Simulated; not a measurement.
**SiHClF2: nudged elastic band**

SiHClF2, computed with RKS PBE/def2-SVP.

It belongs to a series of runs on one base structure; here: band between the two ends. Figures and captions count atoms from 1; the log counts them from 0 in places.

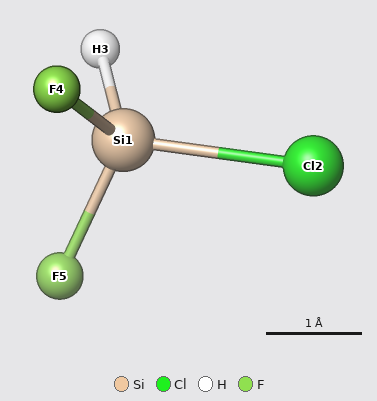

The input geometry (ball-and-stick view, seen at a tilt; atoms are numbered from 1 in the order of the input). Bond lengths as drawn: Cl–Si 2.05 Å, F–Si 1.62 Å and H–Si 1.48 Å.

Input file:
```yaml
crystal:
  periodic: [false, false, false]
  atoms:
    - { symbol: Si, position_ang: [0.316586, 0.0, 0.106818] }
    - { symbol: Cl, position_ang: [0.642906, 0.0, 2.127697] }
    - { symbol: H, position_ang: [1.587334, 0.0, -0.657394] }
    - { symbol: F, position_ang: [-0.558713, 1.305681, -0.282861] }
    - { symbol: F, position_ang: [-0.558713, -1.305681, -0.282861] }
basis:
  gaussian: { orbitals: def2-SVP }
hamiltonian:
  xc: pbe
neb:
  order_check: false
  images: 6
  f_tol: 0.05
  max_iterations: 60
  climbing: false
  final_atoms:
    - { symbol: Si, position_ang: [-0.32620526, 0.00015324, -0.85719909] }
    - { symbol: Cl, position_ang: [1.5716003, 0.00019439, 1.6050584] }
    - { symbol: H, position_ang: [2.57638672, -0.00028839, 0.78226319] }
    - { symbol: F, position_ang: [-1.19628706, 1.26646136, -0.25911808] }
    - { symbol: F, position_ang: [-1.19609469, -1.26652061, -0.25960542] }
  initial_path:
    images:
      - { positions_ang: [[0.316586, 0.0, 0.106818], [0.642906, 0.0, 2.127697], [1.587334, 0.0, -0.657394], [-0.558713, 1.305681, -0.282861], [-0.558713, -1.305681, -0.282861]] }
      - { positions_ang: [[0.22617618, 0.0, 0.07623733], [0.82207236, 0.0, 2.07788004], [1.60694226, 0.0, -0.43561676], [-0.6128954, 1.303315, -0.35355081], [-0.6128954, -1.303315, -0.35355081]] }
      - { positions_ang: [[0.13576637, 0.0, 0.04565666], [1.00123872, 0.0, 2.02806309], [1.62655052, 0.0, -0.21383952], [-0.6670778, 1.300949, -0.42424062], [-0.6670778, -1.300949, -0.42424062]] }
      - { positions_ang: [[0.04535655, 0.0, 0.01507599], [1.18040508, 0.0, 1.97824613], [1.64615878, 0.0, 0.00793772], [-0.72126021, 1.298583, -0.49493042], [-0.72126021, -1.298583, -0.49493042]] }
      - { positions_ang: [[-0.04647077, 2.189e-05, -0.12264074], [1.31307569, 2.777e-05, 1.90358348], [1.78745203, -4.12e-05, 0.21360303], [-0.81234221, 1.29298019, -0.49153858], [-0.81231473, -1.29298866, -0.4916082]] }
      - { positions_ang: [[-0.1397156, 6.567e-05, -0.36749352], [1.39925056, 8.331e-05, 1.80407512], [2.05043026, -0.00012359, 0.40315642], [-0.94032383, 1.28414058, -0.41406508], [-0.94024139, -1.28416598, -0.41427394]] }
      - { positions_ang: [[-0.23296043, 0.00010946, -0.6123463], [1.48542543, 0.00013885, 1.70456676], [2.31340849, -0.00020599, 0.59270981], [-1.06830544, 1.27530097, -0.33659158], [-1.06816804, -1.27534329, -0.33693968]] }
      - { positions_ang: [[-0.32620526, 0.00015324, -0.85719909], [1.5716003, 0.00019439, 1.6050584], [2.57638672, -0.00028839, 0.78226319], [-1.19628706, 1.26646136, -0.25911808], [-1.19609469, -1.26652061, -0.25960542]] }
```

Machine: 1 thread of AMD EPYC (Zen 3), 192 GiB of memory available, shared host.

Launched with:
```bash
dft run input.yaml --threads 1 --pin off --max-ram 2048MiB --backend cpu --events-out ev --progress --plain --runs-dir out
```

The program's output:
```
Engine: dft, x86_64-unknown-linux-gnu
Functional definition: PBE
  parameter kappa = 0.804
  parameter beta = 0.06672455060314922
  exchange = pbe_x(kappa = kappa, mu = beta*pi^2/3)
  correlation = pbe_c(beta = beta)
745 factors; their error is unknown
mean field evaluation 1: about -25827.0394 eV, gradient 4.2e1 eV
mean field evaluation 2: about -25818.2203 eV, gradient 8.7e1 eV
mean field evaluation 4: about -25829.7314 eV, gradient 1.6e0 eV
mean field evaluation 8: about -25829.7427 eV, gradient 2.3e-2 eV
mean field evaluation 16: about -25829.6833 eV, gradient 4.8e-5 eV
mean field -25829.68329462 eV, -949.2233530893 hartree, gradient 2.2e-5 eV, S^2 0.000000; 0 other end points of the search recorded, 0 dependent functions left out
the calculation of the forces begins
reference -25829.68331958 eV, -949.2233540064 hartree; 25, 25 occupied and 44, 44 virtual orbitals, 745 factors
745 factors; their error is unknown
mean field evaluation 32: about -25827.4910 eV, gradient 1.3e-4 eV
mean field -25827.49101958 eV, -949.1427884674 hartree, gradient 2.7e-5 eV, S^2 0.000000; 0 other end points of the search recorded, 0 dependent functions left out
[... from here on the field's lines of each further geometry are left out, up to the last ...]
NEB iter   1: max|band force component| = 7.832e0 eV/Å  barrier→ = 3.9891 eV  barrier← = 1.7968 eV  Δτ_max = 0.1926 Å  (205 SCF iters)
NEB iter   2: max|band force component| = 4.540e0 eV/Å  barrier→ = 2.9175 eV  barrier← = 0.7252 eV  Δτ_max = 0.1991 Å  (179 SCF iters)
NEB iter   3: max|band force component| = 3.833e0 eV/Å  barrier→ = 3.0178 eV  barrier← = 0.8255 eV  Δτ_max = 0.1906 Å  (180 SCF iters)
NEB iter   4: max|band force component| = 1.049e0 eV/Å  barrier→ = 2.6208 eV  barrier← = 0.4285 eV  Δτ_max = 0.0975 Å  (181 SCF iters)
NEB iter   5: max|band force component| = 8.282e-1 eV/Å  barrier→ = 2.6622 eV  barrier← = 0.4699 eV  Δτ_max = 0.1884 Å  (166 SCF iters)
NEB iter   6: max|band force component| = 3.677e0 eV/Å  barrier→ = 2.7270 eV  barrier← = 0.5347 eV  Δτ_max = 0.1036 Å  (166 SCF iters)
NEB iter   7: max|band force component| = 6.001e-1 eV/Å  barrier→ = 2.6609 eV  barrier← = 0.4687 eV  Δτ_max = 0.1158 Å  (170 SCF iters)
NEB iter   8: max|band force component| = 2.406e-1 eV/Å  barrier→ = 2.6340 eV  barrier← = 0.4417 eV  Δτ_max = 0.0376 Å  (168 SCF iters)
NEB iter   9: max|band force component| = 6.645e-2 eV/Å  barrier→ = 2.6335 eV  barrier← = 0.4412 eV  Δτ_max = 0.1914 Å  (162 SCF iters)
NEB iter  10: max|band force component| = 4.639e0 eV/Å  barrier→ = 2.8572 eV  barrier← = 0.6650 eV  Δτ_max = 0.1018 Å  (187 SCF iters)
NEB iter  11: max|band force component| = 9.436e-1 eV/Å  barrier→ = 2.6902 eV  barrier← = 0.4980 eV  Δτ_max = 0.1236 Å  (174 SCF iters)
NEB iter  12: max|band force component| = 3.056e-1 eV/Å  barrier→ = 2.6358 eV  barrier← = 0.4435 eV  Δτ_max = 0.0688 Å  (167 SCF iters)
NEB iter  13: max|band force component| = 4.068e-1 eV/Å  barrier→ = 2.6439 eV  barrier← = 0.4516 eV  Δτ_max = 0.0322 Å  (157 SCF iters)
NEB iter  14: max|band force component| = 9.171e-2 eV/Å  barrier→ = 2.6388 eV  barrier← = 0.4465 eV  Δτ_max = 0.0340 Å  (144 SCF iters)
NEB iter  15: max|band force component| = 3.933e-1 eV/Å  barrier→ = 2.6447 eV  barrier← = 0.4524 eV  Δτ_max = 0.0158 Å  (153 SCF iters)
NEB iter  16: max|band force component| = 7.938e-2 eV/Å  barrier→ = 2.6393 eV  barrier← = 0.4470 eV  Δτ_max = 0.0208 Å  (148 SCF iters)
the calculation of the forces begins
reference -25827.45961739 eV, -949.1416344581 hartree; 25, 25 occupied and 44, 44 virtual orbitals, 745 factors
745 factors; their error is unknown
mean field evaluation 928: about -25827.0455 eV, gradient 5.8e-5 eV
mean field -25827.04553203 eV, -949.1264171018 hartree, gradient 5.8e-5 eV, S^2 0.000000; 1 other end points of the search recorded, 0 dependent functions left out
the calculation of the forces begins
reference -25827.04555792 eV, -949.1264180532 hartree; 25, 25 occupied and 44, 44 virtual orbitals, 745 factors
NEB iter  17: max|band force component| = 8.804e-3 eV/Å  barrier→ = 2.6378 eV  barrier← = 0.4455 eV  Δτ_max = 0.0000 Å  (288 SCF iters)
```

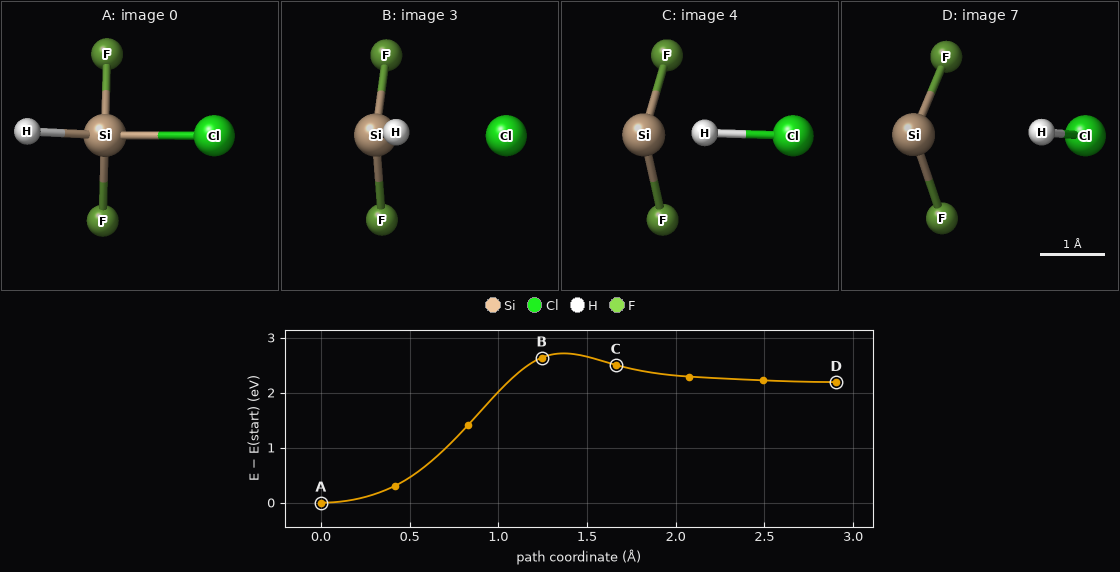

Images of the last band (counted from 0; ball-and-stick, seen at a tilt) above the energy along the path; the line is a cubic interpolation that uses the forces. The highest image is number 3, 2.638 eV above the start and 0.445 eV above the end; the end lies 2.192 eV above the start. The path is 2.91 Å long. The band converged in 17 iterations.

```
Total energy: -25827.04555792 eV, -949.1264180532 hartree
Atom 0 at     0.199032     0.000003    -0.345921 Å, force     0.177254    -0.000003     0.830346 eV/Å
Atom 1 at     1.149214    -0.000005     1.880446 Å, force    -0.489982    -0.000001     0.120507 eV/Å
Atom 2 at     1.670303     0.000000     0.216054 Å, force     0.016220     0.000004    -0.871468 eV/Å
Atom 3 at    -0.794577     1.289182    -0.369584 Å, force     0.148254    -0.002120    -0.039692 eV/Å
Atom 4 at    -0.794571    -1.289180    -0.369595 Å, force     0.148254     0.002121    -0.039692 eV/Å
Dipole moment:     0.176199     0.000002    -0.334703 e Å
this run last wrote the band of iteration 17 to [file]
```

The last band as extended XYZ (Å, eV, eV/Å):
```
5
Properties=species:S:1:pos:R:3:forces:R:3 image=0 energy=-25829.68329
Si    0.3166    0.0000    0.1068    0.0022   0.0000  -0.0006
Cl    0.6429    0.0000    2.1277   -0.0004   0.0000   0.0016
H     1.5873    0.0000   -0.6574    0.0001   0.0000  -0.0007
F    -0.5587    1.3057   -0.2829   -0.0010   0.0004  -0.0001
F    -0.5587   -1.3057   -0.2829   -0.0010  -0.0004  -0.0001
5
Properties=species:S:1:pos:R:3:forces:R:3 image=1 energy=-25829.38070
Si    0.2588    0.0000    0.0555    0.1489   0.0000   0.5836
Cl    0.8385    0.0000    2.0294   -0.6778   0.0000   0.4116
H     1.6652    0.0000   -0.3770   -0.1143   0.0000  -1.1613
F    -0.6665    1.2721   -0.3483    0.3216  -0.0185   0.0830
F    -0.6665   -1.2721   -0.3483    0.3216   0.0185   0.0830
5
Properties=species:S:1:pos:R:3:forces:R:3 image=2 energy=-25828.26928
Si    0.2219    0.0000   -0.0961    0.2206  -0.0004   2.1842
Cl    1.0033    0.0000    1.9274   -1.3609   0.0000   0.4544
H     1.6965    0.0000   -0.0677    0.2291   0.0000  -2.4202
F    -0.7462    1.2770   -0.3761    0.4554  -0.1046  -0.1092
F    -0.7462   -1.2770   -0.3761    0.4557   0.1050  -0.1091
5
Properties=species:S:1:pos:R:3:forces:R:3 image=3 energy=-25827.04553
Si    0.1990    0.0000   -0.3459    0.1773   0.0000   0.8303
Cl    1.1492    0.0000    1.8804   -0.4900   0.0000   0.1205
H     1.6703    0.0000    0.2161    0.0162   0.0000  -0.8715
F    -0.7946    1.2892   -0.3696    0.1483  -0.0021  -0.0397
F    -0.7946   -1.2892   -0.3696    0.1483   0.0021  -0.0397
5
Properties=species:S:1:pos:R:3:forces:R:3 image=4 energy=-25827.17800
Si    0.1199    0.0000   -0.6013   -0.1627   0.0000  -0.6349
Cl    1.3389    0.0000    1.8205    0.3721   0.0000  -0.0973
H     1.6739    0.0000    0.4541    0.0093   0.0000   0.6659
F    -0.8517    1.2892   -0.3309   -0.1094  -0.0018   0.0331
F    -0.8516   -1.2892   -0.3310   -0.1094   0.0018   0.0331
5
Properties=species:S:1:pos:R:3:forces:R:3 image=5 energy=-25827.39146
Si   -0.0474    0.0000   -0.7578   -0.0708   0.0000  -0.0893
Cl    1.5380    0.0000    1.8321    0.0689   0.0000   0.0334
H     1.9045    0.0000    0.5720    0.1193   0.0000   0.0986
F    -0.9829    1.2762   -0.3174   -0.0587  -0.0098  -0.0213
F    -0.9828   -1.2762   -0.3175   -0.0587   0.0098  -0.0213
5
Properties=species:S:1:pos:R:3:forces:R:3 image=6 energy=-25827.45959
Si   -0.1904    0.0001   -0.8008   -0.0302   0.0000  -0.0105
Cl    1.5624   -0.0001    1.7385   -0.0166   0.0000  -0.0166
H     2.2591    0.0000    0.6422    0.1175   0.0000   0.0430
F    -1.1009    1.2701   -0.2841   -0.0353   0.0048  -0.0080
F    -1.1008   -1.2701   -0.2843   -0.0354  -0.0048  -0.0080
5
Properties=species:S:1:pos:R:3:forces:R:3 image=7 energy=-25827.49102
Si   -0.3262    0.0002   -0.8572    0.0027   0.0000   0.0021
Cl    1.5716    0.0002    1.6051   -0.0085   0.0000   0.0015
H     2.5764   -0.0003    0.7823    0.0041   0.0000  -0.0051
F    -1.1963    1.2665   -0.2591    0.0008  -0.0043   0.0007
F    -1.1961   -1.2665   -0.2596    0.0009   0.0043   0.0008
```

Key numbers:

| quantity | value |
| --- | --- |
| outcome | converged |
| highest image above the start | 2.638 eV |
| highest image above the end | 0.446 eV |
| wall time | 2.2 min |
| peak memory | 0.12 GiB |

Whether the highest image is a saddle point, and of what order, was not checked.
